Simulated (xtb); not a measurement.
# Energy and gradient calculation of C4H10ClGa

- system: C4H10ClGa
- method: GFN1-xTB (xtb 6.7.1)

The geometry was optimised with GFN1-xTB.

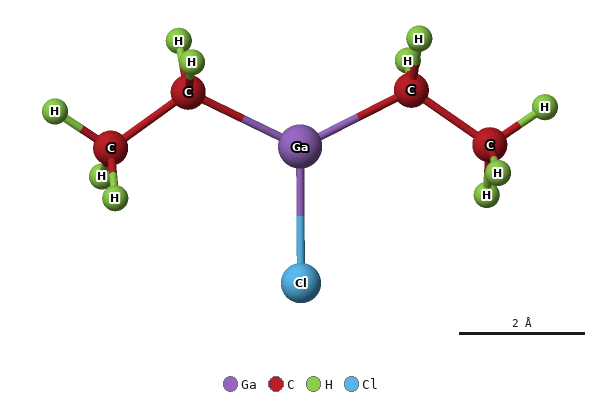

Figure 1. The input geometry (ball-and-stick view, seen at a tilt). Sticks mark near contacts. Bond lengths as drawn: Cl–Ga 2.19 Å, C–C 1.53 Å, C–Ga 2.03 Å and C–H 1.09 to 1.10 Å.

### Key numbers

| quantity | value |
| --- | --- |
| outcome | converged |
| electrons treated | 36 |
| total energy | −19.461541 hartree |
| dispersion energy | −0.005707 hartree |
| basis functions | 56 |
| largest force | 0.210 eV/Å |
| HOMO | −10.98 eV |
| LUMO | −5.89 eV |
| dipole moment | 3.97 D |
| hardware | 1 thread of Intel Xeon @ 2.70GHz, 189 GiB of memory available, shared host |
| peak memory | 0.073 GiB |

### Notes

Settings chosen away from the usual ones: method = gfn1-xtb; task = gradient; x = {"accuracy": 1000}; geo = {"prev": "A"}. These settings are looser than, or depart from, a standard set-up, so the numbers are not reference values for this system.

### Input file (mol.xyz)
```
16
start
Ga    -0.139944    -0.239172    -0.008824
C      1.841868    -0.393945     0.418880
C      2.339068    -1.722317     1.005500
H      2.121112     0.416493     1.108076
H      2.403100    -0.191227    -0.506285
H      3.417255    -1.676074     1.180457
H      1.850981    -1.942304     1.958468
H      2.142066    -2.555074     0.325673
C     -1.206835     1.437659    -0.438191
C     -2.628972     1.254081    -0.985497
H     -0.635553     2.048172    -1.152915
H     -1.263207     2.045091     0.478198
H     -3.092393     2.228220    -1.163109
H     -2.622192     0.705389    -1.930800
H     -3.257596     0.703842    -0.280856
Cl    -1.268768    -2.118834    -0.008766
```

### File .CHRG
```
0
```

### File .UHF
```
0
```

Run as:
```bash
xtb mol.xyz --acc 1000 --grad --gfn 1 --parallel 1 > mol.out
```

### Output
```
* xtb version 6.7.1
   ID    Z sym.   atoms
    1   31 Ga     1
    2    6 C      2, 3, 9, 10
    3    1 H      4-8, 11-15
    4   17 Cl     16

           -------------------------------------------------
          |                Calculation Setup                |
           -------------------------------------------------

          program call               : xtb mol.xyz --acc 1000 --grad --gfn 1 --parallel 1
          coordinate file            : mol.xyz
          omp threads                :                     1

           -------------------------------------------------
          |                 G F N 1 - x T B                 |
           -------------------------------------------------

      * Hamiltonian:
        H0-scaling (s, p, d)           1.850000    2.250000    2.000000
        zeta-weighting                 0.000000
      * Dispersion:
        s8                             2.400000
        a1                             0.630000
        a2                             5.000000
        s9                             0.000000
      * Repulsion:
        kExp                           1.500000
        rExp                           1.000000
      * Coulomb:
        alpha                          2.000000
        third order                    atomic
        anisotropic                    false
      * Halogen bond correction:
        rad-scale                      1.300000
        damping                        0.440000

          ...................................................
          :                      SETUP                      :
          :.................................................:
          :  # basis functions                  56          :
          :  # atomic orbitals                  54          :
          :  # shells                           34          :
          :  # electrons                        36          :
          :  # halogen bonds                     0          :
          :  max. iterations                   250          :
          :  Hamiltonian                  GFN1-xTB          :
          :  restarted?                      false          :
          :  GBSA solvation                  false          :
          :  PC potential                    false          :
          :  electronic temp.          300.0000000     K    :
          :  accuracy                 1000.0000000          :
          :  -> integral cutoff          0.2000000E+02      :
          :  -> integral neglect         0.1000000E-04      :
          :  -> SCF convergence          0.1000000E-02 Eh   :
          :  -> wf. convergence          0.2000000E-01 e    :
          :  Broyden damping             0.4000000          :
          :  net charge                          0          :
          :  unpaired electrons                  0          :
          ...................................................

 iter      E             dE          RMSdq      gap      omega  full diag
   1    -19.6390375 -0.196390E+02  0.739E+00    5.02       0.0  T
   2    -19.6539156 -0.148781E-01  0.453E+00    5.11       1.0  T
   3    -19.6545600 -0.644427E-03  0.414E-01    5.08       1.0  T
   4    -19.6553785 -0.818541E-03  0.494E-02    5.08       1.0  T
   5    -19.6553869 -0.840042E-05  0.103E-02    5.08       2.4  T

   *** convergence criteria satisfied after 5 iterations ***

         #    Occupation            Energy/Eh            Energy/eV
      -------------------------------------------------------------
         1        2.0000           -0.8911770             -24.2502
       ...           ...                  ...                  ...
        12        2.0000           -0.4914252             -13.3724
        13        2.0000           -0.4813402             -13.0979
        14        2.0000           -0.4777869             -13.0012
        15        2.0000           -0.4688900             -12.7591
        16        2.0000           -0.4666827             -12.6991
        17        2.0000           -0.4472582             -12.1705
        18        2.0000           -0.4033502             -10.9757 (HOMO)
        19                         -0.2166378              -5.8950 (LUMO)
        20                         -0.1649512              -4.4886
        21                         -0.1403604              -3.8194
        22                         -0.1334099              -3.6303
        23                         -0.1279399              -3.4814
       ...                                ...                  ...
        54                          0.7798724              21.2214
      -------------------------------------------------------------
                  HL-Gap            0.1867124 Eh            5.0807 eV
             Fermi-level           -0.3099940 Eh           -8.4354 eV

 SCC (total)                   0 d,  0 h,  0 min,  0.021 sec
 SCC setup                      ...        0 min,  0.000 sec (  0.592%)
 Dispersion                     ...        0 min,  0.000 sec (  0.297%)
 classical contributions        ...        0 min,  0.000 sec (  0.115%)
 integral evaluation            ...        0 min,  0.006 sec ( 27.487%)
 iterations                     ...        0 min,  0.003 sec ( 16.357%)
 molecular gradient             ...        0 min,  0.011 sec ( 53.992%)
 printout                       ...        0 min,  0.000 sec (  1.104%)

         :::::::::::::::::::::::::::::::::::::::::::::::::::::
         ::                     SUMMARY                     ::
         :::::::::::::::::::::::::::::::::::::::::::::::::::::
         :: total energy             -19.461541432215 Eh    ::
         :: gradient norm              0.005771841444 Eh/a0 ::
         :: HOMO-LUMO gap              5.080703163909 eV    ::
         ::.................................................::
         :: SCC energy               -19.655386948413 Eh    ::
         :: -> electrostatic           0.005170180032 Eh    ::
         :: repulsion energy           0.199552747993 Eh    ::
         :: dispersion energy         -0.005707231795 Eh    ::
         :: halogen bond corr.         0.000000000000 Eh    ::
         :: add. restraining           0.000000000000 Eh    ::
         :: total charge               0.000000000000 e     ::
         :::::::::::::::::::::::::::::::::::::::::::::::::::::

           -------------------------------------------------
          |                Property Printout                |
           -------------------------------------------------

    * Orbital Energies and Occupations

         #    Occupation            Energy/Eh            Energy/eV
      -------------------------------------------------------------
         1        2.0000           -0.8911770             -24.2502
       ...           ...                  ...                  ...
         6        2.0000           -0.5547077             -15.0944
         7        2.0000           -0.5414935             -14.7348
         8        2.0000           -0.5402334             -14.7005
         9        2.0000           -0.5290363             -14.3958
        10        2.0000           -0.5135852             -13.9754
        11        2.0000           -0.4953321             -13.4787
        12        2.0000           -0.4914252             -13.3724
        13        2.0000           -0.4813402             -13.0979
        14        2.0000           -0.4777869             -13.0012
        15        2.0000           -0.4688900             -12.7591
        16        2.0000           -0.4666827             -12.6991
        17        2.0000           -0.4472582             -12.1705
        18        2.0000           -0.4033502             -10.9757 (HOMO)
        19                         -0.2166378              -5.8950 (LUMO)
        20                         -0.1649512              -4.4886
        21                         -0.1403604              -3.8194
        22                         -0.1334099              -3.6303
        23                         -0.1279399              -3.4814
        24                         -0.1128021              -3.0695
        25                         -0.1072107              -2.9174
        26                         -0.0905965              -2.4653
        27                         -0.0614462              -1.6720
        28                         -0.0574239              -1.5626
        29                         -0.0540876              -1.4718
       ...                                ...                  ...
        54                          0.7798724              21.2214
      -------------------------------------------------------------
                  HL-Gap            0.1867124 Eh            5.0807 eV
             Fermi-level           -0.3099940 Eh           -8.4354 eV

  Mulliken/CM5 charges         n(s)   n(p)   n(d)
     1Ga    0.37626  0.33589   1.323  0.965  0.335
     2C    -0.15202 -0.24916   1.040  3.112  0.000
     3C    -0.06306 -0.21175   1.004  3.059  0.000
     4H     0.03315  0.08747   0.967  0.000  0.000
     5H     0.03512  0.08947   0.965  0.000  0.000
     6H     0.02438  0.07522   0.976  0.000  0.000
     7H     0.02903  0.08058   0.971  0.000  0.000
     8H     0.03148  0.08317   0.969  0.000  0.000
     9C    -0.15202 -0.24916   1.040  3.112  0.000
    10C    -0.06307 -0.21177   1.004  3.059  0.000
    11H     0.03329  0.08761   0.967  0.000  0.000
    12H     0.03499  0.08934   0.965  0.000  0.000
    13H     0.02437  0.07520   0.976  0.000  0.000
    14H     0.02921  0.08076   0.971  0.000  0.000
    15H     0.03135  0.08304   0.969  0.000  0.000
    16Cl   -0.25244 -0.24592   1.891  5.367 -0.005

Wiberg/Mayer (AO) data.
largest (>0.10) Wiberg bond orders for each atom

 ---------------------------------------------------------------------------
     #   Z sym  total        # sym  WBO       # sym  WBO       # sym  WBO
 ---------------------------------------------------------------------------
     1  31 Ga   3.070 --    16 Cl   1.111     9 C    0.823     2 C    0.823
     2   6 C    3.952 --     3 C    1.015     4 H    0.946     5 H    0.942
                             1 Ga   0.823     9 C    0.142
     3   6 C    3.998 --     2 C    1.015     6 H    0.982     7 H    0.977
                             8 H    0.976
     4   1 H    1.006 --     2 C    0.946
     5   1 H    1.006 --     2 C    0.942
     6   1 H    1.002 --     3 C    0.982
     7   1 H    1.004 --     3 C    0.977
     8   1 H    1.004 --     3 C    0.976
     9   6 C    3.952 --    10 C    1.015    11 H    0.946    12 H    0.942
                             1 Ga   0.823     2 C    0.142
    10   6 C    3.998 --     9 C    1.015    13 H    0.982    14 H    0.977
                            15 H    0.976
    11   1 H    1.006 --     9 C    0.946
    12   1 H    1.006 --     9 C    0.942
    13   1 H    1.002 --    10 C    0.982
    14   1 H    1.004 --    10 C    0.977
    15   1 H    1.004 --    10 C    0.976
    16  17 Cl   1.270 --     1 Ga   1.111
 ---------------------------------------------------------------------------

Topologies differ in total number of bonds
Writing topology from bond orders to xtbtopo.mol

 dipole moment from electron density (au)
     X       Y       Z
   0.8039   1.3377  -0.0008  total (Debye):    3.967

           -------------------------------------------------
          | TOTAL ENERGY              -19.461541432215 Eh   |
          | GRADIENT NORM               0.005771841444 Eh/α |
          | HOMO-LUMO GAP               5.080703163909 eV   |
           -------------------------------------------------

------------------------------------------------------------------------
------------------------------------------------------------------------
 total:
 *  cpu-time:     0 d,  0 h,  0 min,  0.033 sec
 * ratio c/w:     0.965 speedup
 SCF:
 *  cpu-time:     0 d,  0 h,  0 min,  0.021 sec
 * ratio c/w:     0.981 speedup
```
